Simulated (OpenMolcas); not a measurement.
## Excited-state calculation of HO₂ (part 1 of 2)

System: HO₂ (hydroperoxy), multiplicity 2.
Method: NEVPT2/ANO-L-VDZP (OpenMolcas 26.06).

A bond length was changed on purpose from its optimised value.

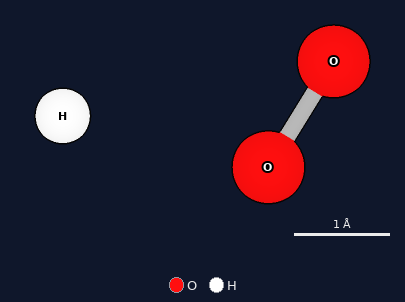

The input geometry (ball-and-stick view, seen at a tilt). Sticks are drawn by distance; a stretched bond gets none, so the picture shows separate pieces. Bond lengths as drawn: O–O 1.31 Å.

**Input file**
```
>>> EXPORT MOLCAS_PRINT=2
&gateway
coord
3
angstrom
O       -1.621496       1.276675      -0.738945
O       -1.510886      -0.024675      -0.822735
H        0.599690      -0.582550       0.261090
basis=ANO-L-VDZP
group=NoSym
ricd
&seward
&rasscf
fileorb=$CurrDir/step2.RasOrb
spin=2
nactel=13 0 0
inactive=2
ras2=9
ciroot=2 2 1
orblisting=Nothing
&caspt2
pc-nevpt2
multistate=all
```

Run as:
```bash
export MOLCAS_MEM=1860
pymolcas step6.inp > step6.log
```

**What the program printed**
```
--- Start Module: gateway ---

                                              &GATEWAY

                       available to each process: 1.9 GB of memory, 1 thread

++    Symmetry information:
      ---------------------

                    Character Table for C1

                             E
                    a        1  x, y, xy, Rz, z, xz, Ry, yz, Rx, I
--

++    Basis set information:
      ----------------------

      Basis set label: O.ANO-L...3S2P1D.

      Electronic valence basis set:
      ------------------
      Associated Effective Charge   8.000000 au
      Associated Actual Charge      8.000000 au
      Nuclear Model: Point charge

      Shell  nPrim  nBasis  Cartesian Spherical Contaminant
         s      14       3        X
         p       9       2        X
         d       4       1                 X

      Basis set label: H.ANO-L...2S1P.

      Electronic valence basis set:
      ------------------
      Associated Effective Charge   1.000000 au
      Associated Actual Charge      1.000000 au
      Nuclear Model: Point charge

      Shell  nPrim  nBasis  Cartesian Spherical Contaminant
         s       8       2        X
         p       4       1        X
--

++    Molecular structure info:
      -------------------------

                    ************************************************
                    **** Cartesian Coordinates / bohr, angstrom ****
                    ************************************************

     Center  Label                x              y              z                     x              y              z
        1      O1              -3.064183       2.412566      -1.396404             -1.621496       1.276675      -0.738945
        2      O2              -2.855161      -0.046629      -1.554744             -1.510886      -0.024675      -0.822735
        3      H3               1.133250      -1.100860       0.493389              0.599690      -0.582550       0.261090

                    ***************************************
                    *    InterNuclear Distances / bohr    *
                    ***************************************

               1 O1            2 O2            3 H3
    1 O1       0.000000
    2 O2       2.473136        0.000000
    3 H3       5.790848        4.605830        0.000000

                    *******************************************
                    *    InterNuclear Distances / angstrom    *
                    *******************************************

               1 O1            2 O2            3 H3
    1 O1       0.000000
    2 O2       1.308727        0.000000
    3 H3       3.064385        2.437300        0.000000
--

            Nuclear Potential Energy             28.99649288 au

--- Stop Module: gateway /rc=_RC_ALL_IS_WELL_ ---

--- Start Module: seward ---

                                              &SEWARD

                       available to each process: 1.9 GB of memory, 1 thread

               SEWARD will generate:
                  Multipole Moment integrals up to order  2
                  Kinetic Energy integrals
                  Nuclear Attraction integrals (point charge)
                  One-Electron Hamiltonian integrals
                  Velocity integrals
                  Orbital angular momentum around ( -2.8347   1.1132  -1.4154 )
                  Velocity quadrupole around ( -2.8347   1.1132  -1.4154 )
                  RI decomposed two-electron repulsion integrals stored Cholesky style
                   - acCD auxiliary basis
                   - CD Threshold:   1.00E-04

                   Integrals are discarded if absolute value <: 1.00E-14
                   Integral cutoff threshold is set to       <: 1.00E-16

            Nuclear Potential Energy             28.99649288 au

      Basis set specifications :
      Symmetry species         a
      Basis functions           33

--- Stop Module: seward /rc=_RC_ALL_IS_WELL_ ---

--- Start Module: rasscf ---

                                              &RASSCF

                       available to each process: 1.9 GB of memory, 1 thread

      Header of the ONEINT file:
      --------------------------

      OrdInt status: non-squared

      Cartesian coordinates in angstrom:
      -----------------------------------------------------
      No.  Label        X            Y            Z
      -----------------------------------------------------
       1   O1        -1.62149600   1.27667500  -0.73894500
       2   O2        -1.51088600  -0.02467500  -0.82273500
       3   H3         0.59969000  -0.58255000   0.26109000
      -----------------------------------------------------
      Nuclear repulsion energy =   28.99649288

++    Wave function specifications:
      -----------------------------

      Number of closed shell electrons           4
      Number of electrons in active shells      13
      Max number of holes in RAS1 space          0
      Max nr of electrons in RAS3 space          0
      Number of inactive orbitals                2
      Number of active orbitals                  9
      Number of secondary orbitals              22
      Spin quantum number                      0.5
      State symmetry                             1
--

++    Orbital specifications:
      -----------------------

      Symmetry species                           1
                                                 a
      Frozen orbitals                            0
      Inactive orbitals                          2
      Active orbitals                            9
      RAS1 orbitals                              0
      RAS2 orbitals                              9
      RAS3 orbitals                              0
      Secondary orbitals                        22
      Deleted orbitals                           0
      Number of basis functions                 33
--

++    CI expansion specifications:
      ----------------------------

      Number of CSFs                          1890
      Number of determinants                  3024
      Number of root(s) required                 2
      Root chosen for geometry opt.              2
      CI roots used                              1     2
      weights                                0.500 0.500
      highest root included in the CI            2
      max. size of the explicit Hamiltonian    200
--

++    Optimization specifications:
      ----------------------------

      RASSCF algorithm: LK RI/DF
      Maximum number of macro iterations       200
      Maximum number of SX iterations          100
      Threshold for RASSCF energy            1.000E-08
      Threshold for max MO rotation          1.000E-01
      Threshold for max BLB element          1.000E-04
      Level shift parameter                  5.000E-01
      Make Quasi-Newton update
--

      The MO-coefficients are taken from the file:
      step2.RasOrb
      Title: RASSCF average (pseudo-natural) orbitals

      Total molecular charge    0.00

      ************************************************************************************************************************
      *                                            Wave function control section                                             *
      ************************************************************************************************************************

                                         RASSCF iterations: Energy and convergence statistics
                                         ----------------------------------------------------

          iter iter root      energy       change     param      element    value   shift minimum  type update hh:mm:ss
        No convergence in the CI section: MAXJT will be increased to                    24
 Nr of preliminary CI iterations:  11
        1   6  101    0  -149.90169093    0.00E+00  -1.62E-01*  10  13 1  2.58E-01*  0.00   0.00    SX    NO    0:00:00
        2   8  101    0  -150.20479736   -3.03E-01*  4.52E-02    9  17 1  1.07E-01*  0.00   0.00    SX    NO    0:00:00
        3   3   39    0  -150.22508095   -2.03E-02*  1.06E-02    9  17 1  2.69E-02*  0.00   0.00    SX    NO    0:00:00
        4   9   39    0  -150.22656629   -1.49E-03*  4.29E-03    9  17 1  6.46E-03*  0.00   0.00    SX    NO    0:00:00
        5   9   37    0  -150.22680293   -2.37E-04*  4.48E-03    6  16 1 -2.64E-03*  0.00   1.41    QN   YES    0:00:00
        6  12   34    0  -150.22687610   -7.32E-05* -6.24E-04    9  17 1 -1.01E-03*  0.00   1.05    QN   YES    0:00:00
        7  21   33    0  -150.22690008   -2.40E-05*  4.42E-03   10  13 1 -9.05E-04*  0.00   1.04    QN   YES    0:00:00
        8  13   36    0  -150.22680738    9.27E-05*  2.59E-03    6  16 1  3.69E-03*  0.00   0.15    LS   YES    0:00:00
        9   9   33    0  -150.22689385   -8.65E-05*  1.15E-03   10  29 1 -1.22E-03*  0.00   1.45    LS   YES    0:00:00
       10   8   31    0  -150.22690305   -9.20E-06*  2.30E-04    1  26 1 -7.35E-04*  0.00   1.00    QN   YES    0:00:00
       11   9   18    0  -150.22690357   -5.17E-07* -1.26E-04    6  18 1 -1.92E-04*  0.00   1.18    QN   YES    0:00:00
       12  12   17    0  -150.22690370   -1.25E-07* -1.89E-04   10  22 1  1.40E-04*  0.00   2.50    LS   YES    0:00:00
       13   9   30    0  -150.22690374   -4.69E-08*  8.73E-05    2  28 1  1.85E-04*  0.00   0.73    QN   YES    0:00:00
       14   3   20    0  -150.22690382   -7.73E-08*  4.91E-05    9  17 1  4.79E-05   0.00   1.56    LS   YES    0:00:00
       15  24   16    0  -150.22690407   -2.47E-07*  3.73E-04    6  16 1 -9.63E-05   0.00   1.01    QN   YES    0:00:00
       16  10   31    0  -150.22690344    6.31E-07*  2.29E-04    2  28 1 -5.93E-04*  0.00   0.12    LS   YES    0:00:00
       17   8   17    0  -150.22690405   -6.12E-07*  9.29E-05    2  28 1 -2.58E-04*  0.00   1.32    QN   YES    0:00:00
       18   8   15    0  -150.22690409   -4.61E-08*  1.39E-04    2  28 1 -6.10E-05   0.00   2.50    LS   YES    0:00:00
       19   9   17    0  -150.22690397    1.24E-07*  9.24E-05    2  28 1  2.32E-04*  0.00   0.05    LS   YES    0:00:00
       20   7   15    0  -150.22690408   -1.13E-07* -4.13E-05    8  18 1  6.60E-05   0.00   1.39    QN   YES    0:00:00
       21   1   15    0  -150.22690410   -1.55E-08* -1.57E-05    6  16 1 -3.51E-05   0.00   1.02    QN   YES    0:00:00
       22   1   15    0  -150.22690410   -3.06E-09  -1.25E-05    2  28 1 -3.31E-05   0.00   1.13    QN   YES    0:00:00
      Convergence after 22 iterations
       23   1   15    0  -150.22690411   -3.12E-09  -1.25E-05    2  28 1 -2.42E-05   0.00   1.13    QN   YES    0:00:00

      ************************************************************************************************************************
                                                      Wave function printout:
                       occupation of active orbitals, and spin coupling of open shells (u,d: Spin up or down)
      ************************************************************************************************************************

      Note: transformation to natural orbitals
      has been made, which may change the order of the CSFs.

      printout of CI-coefficients larger than  0.05 for root  1
      energy=    -150.243294
      conf/sym  111111111     Coeff  Weight
            22  2222u2du0  -0.08548 0.00731
            52  2222u0du2   0.06859 0.00470
            61  222u22020  -0.06789 0.00461
            90  222u20022   0.05490 0.00301
           736  222u02220   0.64898 0.42117
           739  222u0d22u  -0.30497 0.09301
           742  222u0u22d   0.35178 0.12375
           751  222u00222  -0.52791 0.27868
           756  22u2022ud   0.14320 0.02051
           761  22u20d2u2  -0.09412 0.00886
           763  22u20u2d2  -0.05165 0.00267
          1577  22uuu2d2d   0.08985 0.00807
          1581  22uuudd22   0.06489 0.00421

      printout of CI-coefficients larger than  0.05 for root  2
      energy=    -150.210514
      conf/sym  111111111     Coeff  Weight
             7  22222u020  -0.05231 0.00274
            14  22222002u   0.05605 0.00314
           198  22220u220  -0.46970 0.22061
           199  22220220u  -0.13831 0.01913
           204  22220022u  -0.50398 0.25400
           209  22220u202  -0.10221 0.01045
           220  222ud2udu  -0.06576 0.00432
           302  22202202u  -0.05763 0.00332
           499  222uu2ddu  -0.05816 0.00338
           525  22u2udd2u  -0.08890 0.00790
          1376  22200222u   0.51910 0.26947
          1379  22200u222  -0.38567 0.14874
          1392  22020222u   0.14346 0.02058
          1395  22020u222  -0.11480 0.01318

      Natural orbitals and occupation numbers for root  1
      sym 1:   1.998835   1.996493   1.946878   1.052705   0.065469   1.181278   1.940528   1.946597   0.871218

      Natural orbitals and occupation numbers for root  2
      sym 1:   1.998636   1.998452   1.913278   1.138860   0.059590   1.066669   1.944535   1.924123   0.955857

      ************************************************************************************************************************
      *                                                    Final results                                                     *
      ************************************************************************************************************************

++    Final optimization conditions:
      ------------------------------

      Average CI energy                            -150.22690411
      RASSCF energy for state  2                   -150.21051414
      Super-CI energy                                -0.00000000
      RASSCF energy change                            0.00000000
      Max change in MO coefficients               1.815E-05
      Max non-diagonal density matrix element    -1.251E-05
      Maximum BLB matrix element                 -2.421E-05
      (orbital pair   2,  28 in symmetry   1)
      Norm of electronic gradient            1.189E-02
--

      Final state energy(ies):
      ------------------------

::    RASSCF root number  1 Total energy:   -150.24329407
::    RASSCF root number  2 Total energy:   -150.21051414
      Von Neumann Entropy (Root   1) =  1.74119

      Mulliken population analysis for root number:  1
      -----------------------------------------------

++    Molecular charges:
      ------------------

      Mulliken charges per centre
      ---------------------------

                O1      O2      H3
      Total    7.9909  8.0109  0.9982

      N-E      0.0091 -0.0109  0.0018

      Total electronic charge=   17.000000

      Total            charge=   -0.000000
--

      Expectation values of various properties for root number:  1
      -----------------------------------------------------------

++    Molecular properties:
      ---------------------

      Charge (e):
                      =   -0.0000
      Dipole Moment (debye):
      Origin of the operator (angstrom)=   -1.5000    0.5891   -0.7490
                   X= -2.9967E-02               Y=  3.2025E-02               Z= -1.2750E-02           Total=  4.5675E-02
      Quadrupole Moment (debye*angstrom):
      Origin of the operator (angstrom)=   -1.5000    0.5891   -0.7490
                  XX= -1.2099E+01              XY=  1.1866E-01              XZ= -1.0262E-01              YY= -1.1926E+01
                  YZ=  6.0088E-02              ZZ= -1.1935E+01
      In traceless form (debye*angstrom)
                  XX= -1.6902E-01              XY=  1.7799E-01              XZ= -1.5394E-01              YY=  9.1880E-02
                  YZ=  9.0132E-02              ZZ=  7.7136E-02
--

      Mulliken spin population analysis for root number:  1
      ---------------------------------------------------

++    Molecular charges:
      ------------------
```

The OpenMolcas run behind this (3 atoms in its input) needed 14 s on one thread of Arm Neoverse V1. The host was shared with other jobs.
